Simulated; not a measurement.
**Si2GeC3: a trial structure relaxed**

Aim: relax a trial structure of Si2GeC3 and see where it ends.

Program: an electronic-structure code. Level of theory: DFT PBE, scalar-relativistic, plane waves, PAW. These are calculated values, not measurements.

1 further run of the same task is left out (it didn't finish).

## Step 1: The system as given

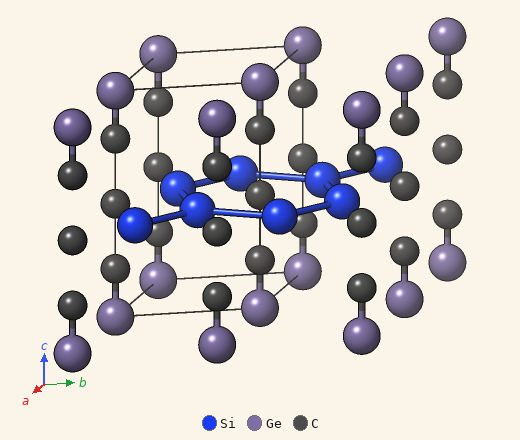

The starting structure, seen slightly off an axis (silicon blue, germanium purple, carbon dark grey). 2×2×1 cells are drawn. Atoms on the faces are drawn again on the opposite ones.

Coordinates:

```cif
data_structure
_symmetry_space_group_name_H-M 'P6/mmm'
_symmetry_Int_Tables_number 191
_cell_length_a 4.1723
_cell_length_b 4.1723
_cell_length_c 6.5704
_cell_angle_alpha 90.000
_cell_angle_beta 90.000
_cell_angle_gamma 120.000
_cell_volume 99.05
loop_
_atom_site_label
_atom_site_type_symbol
_atom_site_symmetry_multiplicity
_atom_site_Wyckoff_symbol
_atom_site_fract_x
_atom_site_fract_y
_atom_site_fract_z
_atom_site_occupancy
Si1 Si 2 d 0.33333 0.66667 0.50000 1
Ge1 Ge 1 a 0.00000 0.00000 0.00000 1
C1 C 2 e 0.00000 0.00000 0.78775 1
C2 C 1 b 0.00000 0.00000 0.50000 1
```

The cell is invented: random cell by space group and Wyckoff sites (P6/mmm, No. 191). The dimensions are guesses.

## Step 2: Probe: one point on a coarse mesh

input.yaml

```yaml
crystal:
  lattice:
    - [4.17230897, 0.0, 0.0]
    - [-2.08615449, 3.61332556, 0.0]
    - [0.0, 0.0, 6.57038601]
  atoms:
    - { symbol: Si, position: [0.33333333, 0.66666667, 0.5] }
    - { symbol: Si, position: [0.66666667, 0.33333333, 0.5] }
    - { symbol: Ge, position: [0.0, 0.0, 0.0] }
    - { symbol: C, position: [0.0, 0.0, 0.78775077] }
    - { symbol: C, position: [0.0, 0.0, 0.21224923] }
    - { symbol: C, position: [0.0, 0.0, 0.5] }
basis:
  ecutwfc: 420
kpoints:
  mp_grid: { grid: [6, 6, 4] }
hamiltonian:
  xc: pbe
scf:
  occupations: { method: gaussian, width: 0.1 }
  lower_state_search: "off"
output:
  forces: true
  stress: true
  eigenvalues: true
```

On the command line:

```bash
$ dft run input.yaml --threads 1 --pin off --max-ram 2560MiB --backend cpu --events-out ev --progress --plain --runs-dir out
```

Output (excerpt; [...] marks lines left out):

```text
[...]
SCF converged after 9 iterations
Free energy (F): -6296.435021 eV
[...]
E sigma→0 (E₀):  -6296.425213 eV
Entropy (-TS):   -0.019616 eV (-3.269 meV/atom)
Fermi energy:    5.716744 eV
[...]
--- Forces (eV/Å), atoms counted from 1 ---
  atom   1  Si    -0.00000000     0.00000000     0.00000000
  atom   2  Si     0.00000000     0.00000000     0.00000000
  atom   3  Ge     0.00000000    -0.00000000     0.00000000
  atom   4  C      0.00000000    -0.00000000   -30.80744308
  atom   5  C      0.00000000     0.00000000    30.80744308
  atom   6  C      0.00000000    -0.00000000     0.00000000
[...]
--- Stress (GPa, compression-positive) ---
       -1.507679       0.000000       0.000000
        0.000000      -1.507679       0.000000
        0.000000       0.000000     101.703407
  P = ⅓ Tr σ = 32.8960 GPa (328.960 kbar)
--- Band table (eV; the first three rows and the last of 21) ---
  k-point 0: bands = ["-21.1634", "-19.7377", "-19.7377", "-19.1781", "-19.1781", "-8.9447", "-6.9041", "-5.9380", "-0.5078", "-0.0910", "1.1051", "1.1051", "3.3659", "3.3659", "3.7645", "3.7645", "4.9152", "5.0132", "5.2732", "5.3459", "5.3459", "8.9447", "10.4214"]
[...]
```

Wall time 3.6 s (1 thread of Arm Neoverse V1, shared host); peak memory 0.35 GiB.

The probe gives pressure 32.9 GPa, largest force 30.81 eV/Å, gap on this mesh none (metal). A cheap, loose relaxation comes first.

(Continued in part 2 of 3.)
